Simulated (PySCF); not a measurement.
**C6H5FO2: density, localisation and related maps**

Input

```
{"job": {"kind": "nmr", "xc": "PBE0", "basis": "pcSseg-1"}, "charge": 0, "multiplicity": 1}
O     -2.446273     1.728373    -0.031335
C     -1.552927     0.925642     0.009045
C     -0.113397     1.192061    -0.192192
C      0.607176     0.068115    -0.078580
C      2.074927    -0.119668    -0.206347
F      2.717334     1.057052    -0.477601
C     -0.276385    -1.097758     0.214939
O      0.083943    -2.234799     0.366963
C     -1.688799    -0.564001     0.278842
H      0.266096     2.176899    -0.401801
H      2.493634    -0.519582     0.725814
H      2.301947    -0.817323    -1.022307
H     -2.139264    -0.750388     1.255267
H     -2.328691    -1.045096    -0.462873
```

Launched as:

```sh
OMP_NUM_THREADS=1 python probes_run.py task.json out
```

Geometry: GFN2-xTB.

Theory: PBE0/pcSseg-1, SCF density, gas phase, non-relativistic in PySCF 2.14.0.

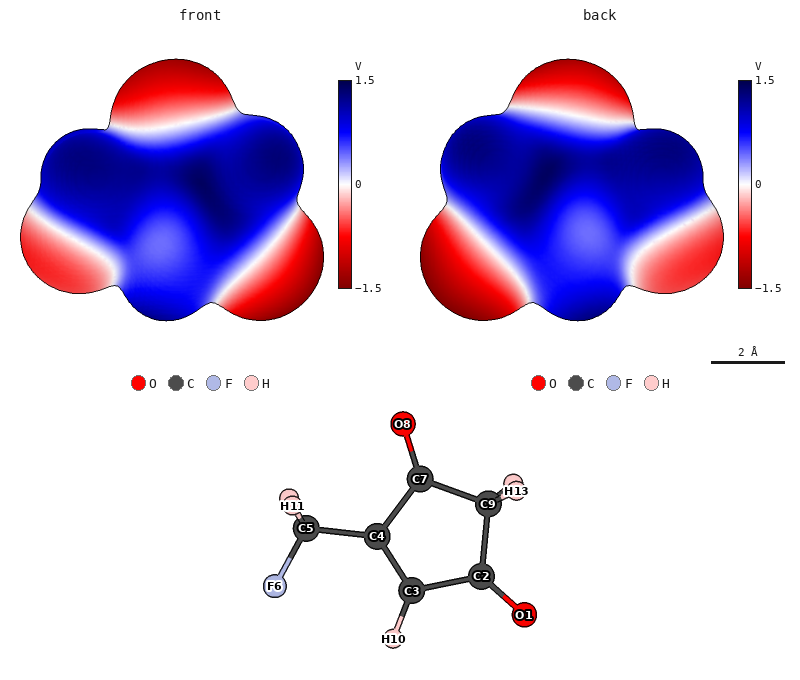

Figure 1. The molecular electrostatic potential painted on the density surface at 0.002 e/bohr³, seen from the front and from behind; red is negative and blue positive. The bare structure is drawn below in the same view.

### Where is the surface potential most negative and most positive?

The most negative region (about −1.4 V, or −32 kcal/mol for a unit charge) lies over O1, the most positive (about +1.4 V, or +32 kcal/mol for a unit charge) over C7 and C9. O1 is a likely acceptor of a hydrogen bond.

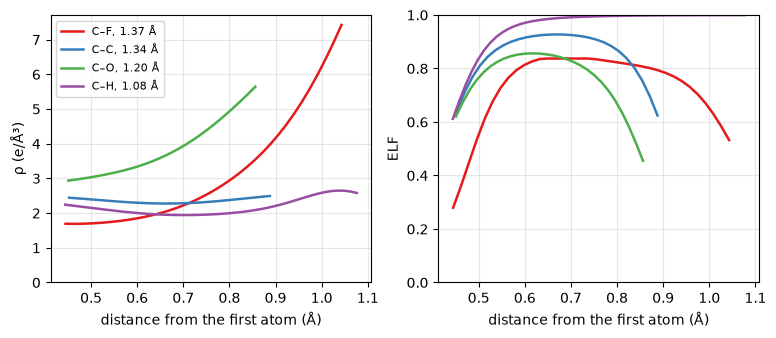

Figure 2. Electron density and ELF along straight lines between neighbouring atoms. The curves leave out the atomic cores.

### What kind of bonding do the profiles show?

C–F (1.37 Å): ρ at the midpoint is about 2.1 e/Å³, with its minimum of 1.7 e/Å³ about 0.5 Å from C; the ELF peaks at about 0.85 between the atoms (a polar covalent bond).
C–C (1.34 Å): ρ is about 2.3 e/Å³ halfway; the ELF peaks at about 0.95 between the atoms (a multiple bond).
C–O (1.20 Å): ρ is about 3.3 e/Å³ halfway; the ELF peaks at about 0.85 between the atoms: a multiple bond.
C–H (1.08 Å): the density is about 2.1 e/Å³ at the midpoint; the ELF climbs to about 1 towards the hydrogen, as it does in any bond to H (a covalent bond by its length).

Cost: the PBE0/pcSseg-1 NMR shielding run behind this (14 atoms in its input) needed 25 s on one thread of Arm Neoverse V2, with a peak memory of 0.83 GiB. The host was shared with other jobs, which can slow a run.
